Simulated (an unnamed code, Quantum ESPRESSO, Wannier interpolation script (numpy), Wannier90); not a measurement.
# 2H PtSeTe monolayer in the unnamed code and in Quantum ESPRESSO with Wannier90, part 3 of 3

The same cell of 2H PtSeTe monolayer goes through two programs. Which numbers are robust?

unnamed code, and Quantum ESPRESSO with Wannier90; PBE, plane waves, spinors with spin–orbit coupling; Wannier interpolation.

So far. Step 7 (Interpolation on dense meshes): On the meshes from coarse to fine the spin Hall component z:xy at 100 K reads 0.273, 0.014 and 0.061 (hbar/e) e²/h. The value is small, and the last step changes it by about 0.05. Step 8 (Self-consistent run, Quantum ESPRESSO): The run, held to time reversal, converged; its Fermi energy lies at 1.62 eV on this program's zero.

### 12. Berry-phase sums

Level of this step: Wannier interpolation of PBE plane-wave DFT on spinors with spin-orbit coupling, PseudoDojo norm-conserving fully relativistic potentials; rigid bands, intrinsic parts (Wannier interpolation script (numpy)).

The same sums are made on Wannier90's model.

A script takes Wannier90's subspace and gauge as they are, with no iterations of its own, and reads the exact spin matrices. Pairs of states closer than 0.02 eV are damped in the spin and orbital sums (the key broadening serves the optics alone). Meshes are rounded to multiples of the Wannier mesh, and the results are averaged over the point group, which imposes its zeros and equalities. The cell holds 16.4 Å along the normal, vacuum included. Logs give S/cm of that cell; tables and results give the sheet's conductance, and components with a current or field along the normal have no meaning.

Input file berry.in:

```
seed = w
model = wannier90
reduce_mesh = true
fermi_energy = 1.61935
temperature = 100
threads = 4
electrons = 22
meshes = 48 48 1  108 108 1  160 160 1
outer_window = -13.01 19.18
frozen_window = -13.01 3.91
broadening = 0.2
plane = -0.5 -0.5 -0.0  1 0 0  0 1 0
plane_points = 61
node_window = 0.2
node_mesh = 14
```

Command:

```
$ python berry.py berry.in
```

Output:

```text
Wannier interpolation of Berry-phase quantities

 bands 94, functions 28, k-points 16 (4 4 1), neighbours 8
 states in the outer window: 84 to 92; frozen: 26 to 26
 subspace: Omega_I = 33.7788 A^2 [...]; least singular value of the projections 4.00e-01; [...]; share on the trial orbitals 0.9573
 total spread 45.4906 A^2
   n      centre (A)                     spread (A^2)
   1    0.0000    0.0000    8.2000     1.9529
   2    0.0000    0.0000    8.2000     1.9529
   3    0.0000    0.0000    8.2194     1.0436
   4    0.0000    0.0000    8.2194     1.0436
   5    0.0000   -0.0038    8.2194     1.0280
   6    0.0000   -0.0038    8.2194     1.0280
[...]
sums are averaged over 12 operations of the point group (6 with time reversal)
 Fermi level of the model for 22 electrons at 100 K: 1.6685 eV (+49 meV from the typed one)
 model ready after 1 s

 anomalous Hall conductivity at the Fermi level (S/cm)
   mesh            T = 0: yz          zx          xy    |  T: yz          zx          xy       seconds   points summed
   48   48    1          0.0         0.0         0.0  |         0.0         0.0         0.0       1.3      2304
  108  108    1          0.0         0.0         0.0  |         0.0         0.0         0.0       0.8      1200
  160  160    1          0.0         0.0         0.0  |         0.0         0.0         0.0       1.4      2464
 mesh 48 48 1: spin Hall z:xy x:yz y:zx      67.0     -26.9      -0.7; orbital     752.9    -159.8      18.5; Nernst   0.000   0.000   0.000
 mesh 108 108 1: spin Hall z:xy x:yz y:zx      46.8     -24.8       6.0; orbital     763.7    -160.5      17.2; Nernst   0.000   0.000   0.000
 mesh 160 160 1: spin Hall z:xy x:yz y:zx      47.0     -24.9       4.5; orbital     763.0    -160.7      16.5; Nernst   0.000   0.000   0.000
 largest part removed by the averaging on the shifted mesh 48 48 1 (noise of model and mesh): ahc 25, shc 42, ohc 29

 at the Fermi level, T = 100 K: states below 22.000, density of states 2.598 /eV a cell
[...]
plasma energies xx yy zz (eV):    2.186    2.186    0.000
[...]
spin Hall conductivity ((hbar/e) S/cm); rows current, columns field
   x        49.8        0.0        0.0
             0.0      -49.8      -24.9
             0.0       -4.5        0.0
   y         0.0      -49.8       24.9
           -49.8        0.0        0.0
             4.5        0.0        0.0
   z         0.0       47.0        0.0
           -47.0        0.0        0.0
             0.0        0.0        0.0
 orbital (atom-centred) Hall conductivity ((hbar/e) S/cm); rows current, columns field
   x        55.1        0.0        0.0
             0.0      -55.1     -160.7
             0.0      -16.5        0.0
   y         0.0      -55.1      160.7
           -55.1        0.0        0.0
            16.5        0.0        0.0
   z         0.0      763.0        0.0
          -763.0        0.0        0.0
             0.0        0.0        0.0
 Berry curvature dipole D_ab:   0.0000  -0.0132   0.0000   0.0132   0.0000   0.0000   0.0000   0.0000   0.0000

[...]
curvature map on 61 x 61 points: largest |Omega| x y z (A^2)       38.2       37.6      629.0

 touching points of neighbouring bands within 0.2 eV: 1 found (0 s; the search isn't exhaustive)
    k (fractional)              lower band  E-EF (eV)  Chern number
   0.0000   0.0000   0.0000       19       0.178 line or unresolved

 done after 7 s
```

The job ended after 7.2 s (4 threads of Intel Xeon Platinum 8259CL at 2.50GHz (Skylake/Cascade Lake), shared host; peak memory 0.14 GiB).

Counting electrons on the dense mesh moves the Fermi energy by +49 meV from the typed one; the mesh and smearing of the self-consistent run and the miss of the model all enter. All sums of the script use the moved value.

The model follows the run's bands within 1.5 eV of the Fermi energy to 24 meV r.m.s. and 99 meV at worst, inside the 50 and 400 meV that were set as limits.

On the meshes from coarse to fine the spin Hall component z:xy at 100 K reads 0.284, 0.198 and 0.199 (hbar/e) e²/h. The last step changes it by under 1 %.

### 13. Side by side

Potentials: norm-conserving in the unnamed code, norm-conserving in Quantum ESPRESSO (PseudoDojo in both, but not the same files for Te). Cutoffs 940 and 993.2 eV, self-consistent meshes 6×6×1 and 6×6×1, smearing 0.05 and 0.05 eV.

| quantity | unnamed code | Quantum ESPRESSO |
| --- | --- | --- |
| spin Hall conductivity ((hbar/e) e²/h) | 0.061 | 0.199 |
| miss along the path near the Fermi energy, r.m.s. (eV) | 0.02869 | 0.0238 |

The runs together. Table of spin Hall conductivity by shift of the Fermi energy, zero at the neutral filling; values in (hbar/e) e²/h:

| shift of the Fermi energy (eV) | unnamed code | Quantum ESPRESSO |
| --- | --- | --- |
| -1.50 | 0.39 | 0.312 |
| -1.25 | 0.286 | 0.316 |
| -1.00 | 0.185 | 0.208 |
| -0.75 | 0.335 | 0.313 |
| -0.50 | 0.133 | 0.114 |
| -0.25 | 0.462 | 0.567 |
| 0.00 | 0.0610 | 0.199 |
| 0.25 | 0.871 | 0.838 |
| 0.50 | 0.914 | 0.703 |
| 0.75 | 1.27 | 1.21 |
| 1.00 | 2.69 | 2.54 |
| 1.25 | 0.082 | 0.073 |
| 1.50 | -0.041 | -0.039 |

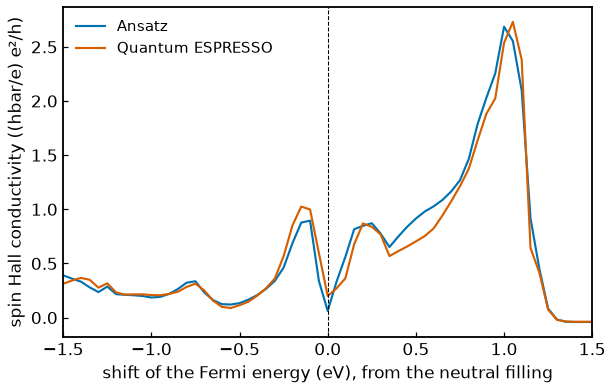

Spin Hall conductivity against shift of the Fermi energy.

### 14. Summary of results

* spin Hall conductivity, the unnamed code: 0.061 (hbar/e) e²/h
* spin Hall conductivity, Quantum ESPRESSO: 0.199 (hbar/e) e²/h

In words: The spin Hall conductivities, 0.061 and 0.199, differ by 69 % of the larger, more than the last mesh step of either sum. The cause can lie in the models or in the self-consistent states themselves; these runs don't tell which. In doubt for the unnamed code: the spin Hall value (not converged in the mesh; on the coarsest mesh the averaging over the point group removed a part that isn't small against it). In doubt for Quantum ESPRESSO: the spin Hall value (on the coarsest mesh the averaging over the point group removed a part that isn't small against it; on a common mesh the model from a second program gives 0.0611 against 0.199 for one component). Over the scan the two curves (z:xy) lie furthest apart at a shift of 1.10 eV (2.10 against 2.38), which is 10 % of the larger curve's peak. Both models are summed by one script on like meshes, so this tests the states and the Wannier functions, not the sum. The spin operators differ too: projected for the unnamed code, exact for Quantum ESPRESSO. The orbital Hall values in the logs, 3.24 and 3.24, use the same shells but different trial orbitals. Only the intrinsic part is computed; wherever there are carriers, scattering adds side-jump and skew parts of either sign.

[Logs and program files are shortened in this print: banners, set-up blocks, solver, clock and traceback lines can be left out without a mark of their own.]

[Logs are printed without paths, hosts, clocks, repeated set-up lines and the standing remarks that a program may print on its own settings, such as how far it seeks lower states.]

[Hosts, paths, dates, database ids (printed as entryN), source tags and the programs' standing remarks are cut or masked in the printed files.]

[Where a cell is said to come from a database of computed structures, the database is the Materials Project.]

[Lattice constants of own cells that a recipe calls measured were typed without a cited source.]

[This study's Quantum ESPRESSO runs used version 7.5.]
